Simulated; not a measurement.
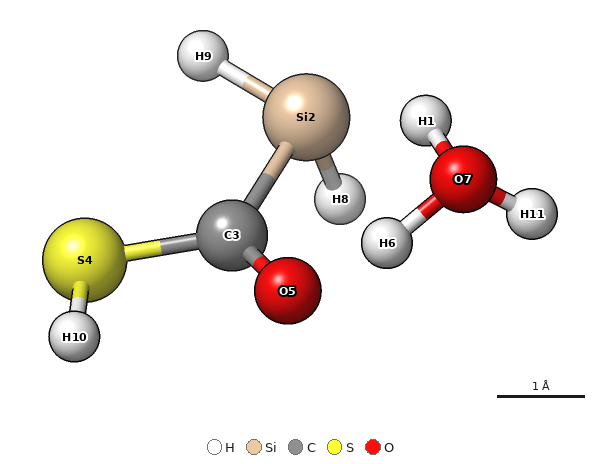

**Figure 1.** The input geometry of run 1 (ball-and-stick view, seen at a tilt; atoms are numbered from 1 in the order of the input). Bond lengths as drawn: C–O 1.25 Å, C–S 1.73 Å, C–Si 1.95 Å, H–O 0.97 to 1.15 Å, H–S 1.35 Å and H–Si 1.50 to 1.51 Å.

# Two runs on CH₆O₂SSi

System: CH₆O₂SSi.
Method of run 1: RKS r2SCAN0-D4/def2-TZVPP.

The geometry comes from this level: PBE0-D4/def2-TZVP. Text and figures count atoms from 1; the logs count them from 0 in places.

### Input, run 1
```yaml
crystal:
  periodic: [false, false, false]
  atoms:
    - {symbol: H, position_ang: [1.509759, -0.086438, 0.863656]}
    - {symbol: Si, position_ang: [0.799031, 1.136203, -0.470685]}
    - {symbol: C, position_ang: [-0.857623, 0.140674, -0.218757]}
    - {symbol: S, position_ang: [-2.365587, 0.860362, -0.669685]}
    - {symbol: O, position_ang: [-0.859812, -0.991356, 0.317100]}
    - {symbol: H, position_ang: [0.289183, -1.214455, 0.832024]}
    - {symbol: O, position_ang: [1.337264, -1.112054, 1.291364]}
    - {symbol: H, position_ang: [1.084214, 0.579733, -1.841740]}
    - {symbol: H, position_ang: [0.270645, 2.507161, -0.767161]}
    - {symbol: H, position_ang: [-3.167626, -0.115270, -0.189653]}
    - {symbol: H, position_ang: [1.960753, -1.704658, 0.853538]}
basis:
  gaussian: {orbitals: def2-TZVPP}
hamiltonian: {xc: {name: r2SCAN0}, dispersion: d4}
```

Launched with:
```bash
dft run in.yaml --threads 8 --pin off --events-out ev --progress --plain --max-ram 19148MiB
```

Hardware: 8 threads of AMD EPYC, 31 GiB of memory available, shared host.

### Output (run 1)
```
Functional definition: r2SCAN0
  parameter a = 0.25
  parameter k0 = 0.174
  parameter k1 = 0.065
  parameter a1 = 4.9479
  exchange = (1 - a)*r2scan_x(k0 = k0, k1 = k1, a1 = a1) + a*exact_x
  correlation = r2scan_c
1442 factors; their error is unknown
mean field evaluation 1: about -23931.6996 eV, gradient 5.7e1 eV
mean field evaluation 2: about -23921.9837 eV, gradient 9.0e1 eV
mean field evaluation 4: about -23937.4767 eV, gradient 6.7e0 eV
mean field evaluation 8: about -23937.5517 eV, gradient 3.1e-1 eV
mean field evaluation 16: about -23937.5871 eV, gradient 2.9e-4 eV
mean field -23937.58713726 eV, -879.6901018149 hartree, gradient 2.3e-5 eV, S^2 0.000000; 0 other end points of the search recorded, 0 dependent functions left out
reference -23937.58714700 eV, -879.6901021731 hartree; 29, 29 occupied and 232, 232 virtual orbitals, 1442 factors
Total energy: -23937.66442903 eV, -879.6929422352 hartree
```

For run 2 the input was changed thus:
```diff
-    - {symbol: H, position_ang: [1.509759, -0.086438, 0.863656]}
-    - {symbol: Si, position_ang: [0.799031, 1.136203, -0.470685]}
-    - {symbol: C, position_ang: [-0.857623, 0.140674, -0.218757]}
-    - {symbol: S, position_ang: [-2.365587, 0.860362, -0.669685]}
-    - {symbol: O, position_ang: [-0.859812, -0.991356, 0.317100]}
-    - {symbol: H, position_ang: [0.289183, -1.214455, 0.832024]}
-    - {symbol: O, position_ang: [1.337264, -1.112054, 1.291364]}
-    - {symbol: H, position_ang: [1.084214, 0.579733, -1.841740]}
-    - {symbol: H, position_ang: [0.270645, 2.507161, -0.767161]}
-    - {symbol: H, position_ang: [-3.167626, -0.115270, -0.189653]}
-    - {symbol: H, position_ang: [1.960753, -1.704658, 0.853538]}
+    - {symbol: H, position_ang: [1.339399, 1.378852, 0.836618]}
+    - {symbol: Si, position_ang: [0.682540, 0.991718, -0.427172]}
+    - {symbol: C, position_ang: [-0.995560, 0.077340, -0.069151]}
+    - {symbol: S, position_ang: [-2.386939, 0.978538, -0.706144]}
+    - {symbol: O, position_ang: [-1.129745, -0.974607, 0.510657]}
+    - {symbol: H, position_ang: [0.574534, -1.525049, 1.037797]}
+    - {symbol: O, position_ang: [1.528561, -1.344348, 1.041707]}
+    - {symbol: H, position_ang: [1.518316, 0.176366, -1.334090]}
+    - {symbol: H, position_ang: [0.246050, 2.216454, -1.153920]}
+    - {symbol: H, position_ang: [-3.307301, 0.088656, -0.286983]}
+    - {symbol: H, position_ang: [1.930342, -2.064020, 0.550682]}
```

How does run 2 compare with run 1?

With the same method and basis, run 2 lies 40.0 kcal/mol lower.

### Output (run 2)
```
Functional definition: r2SCAN0
  parameter a = 0.25
  parameter k0 = 0.174
  parameter k1 = 0.065
  parameter a1 = 4.9479
  exchange = (1 - a)*r2scan_x(k0 = k0, k1 = k1, a1 = a1) + a*exact_x
  correlation = r2scan_c
1442 factors; their error is unknown
mean field evaluation 1: about -23932.1574 eV, gradient 6.4e1 eV
mean field evaluation 2: about -23916.5054 eV, gradient 1.1e2 eV
mean field evaluation 4: about -23939.1876 eV, gradient 7.8e0 eV
mean field evaluation 8: about -23939.2875 eV, gradient 9.6e-2 eV
mean field evaluation 16: about -23939.3266 eV, gradient 7.3e-5 eV
mean field -23939.32661028 eV, -879.7540262694 hartree, gradient 1.8e-5 eV, S^2 0.000000; 0 other end points of the search recorded, 0 dependent functions left out
reference -23939.32662006 eV, -879.7540266288 hartree; 29, 29 occupied and 232, 232 virtual orbitals, 1442 factors
Total energy: -23939.39822030 eV, -879.7566578889 hartree
```

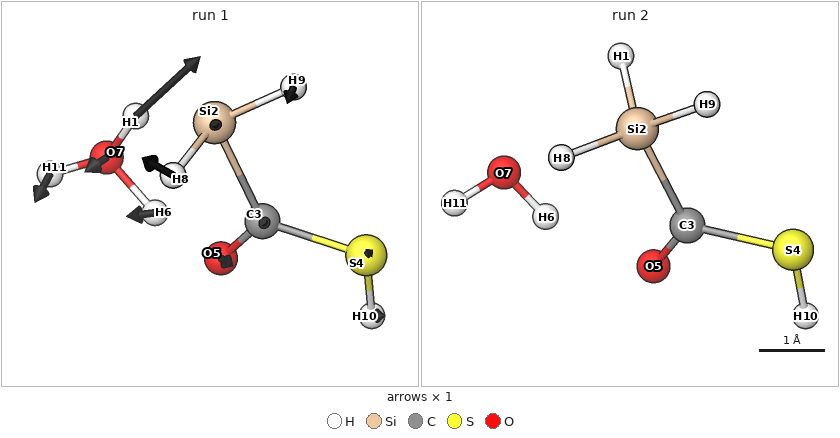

**Figure 2.** The two input geometries at one scale (ball-and-stick view, seen at an oblique angle). The black arrows on the first give the shifts of the atoms after the best rigid fit, at true length. H1 moves most after the best rigid fit: 1.43 Å. By element the largest moves are H 1.43 Å, O 0.49 Å, C 0.21 Å, Si 0.21 Å, S 0.14 Å. Among the contacts that change: H1–O7 1.125 → 2.737 Å, H1–Si2 1.944 → 1.476 Å, H6–O7 1.149 → 0.971 Å, C3–S4 1.731 → 1.776 Å.

### The two runs side by side

| quantity | run 1 | run 2 |
| --- | --- | --- |
| outcome | converged | converged |
| total energy (hartree) | −879.692942 | −879.756658 |
| basis functions | 261 | 261 |
| wall time (shared host) | 1.1 s | 1 s |
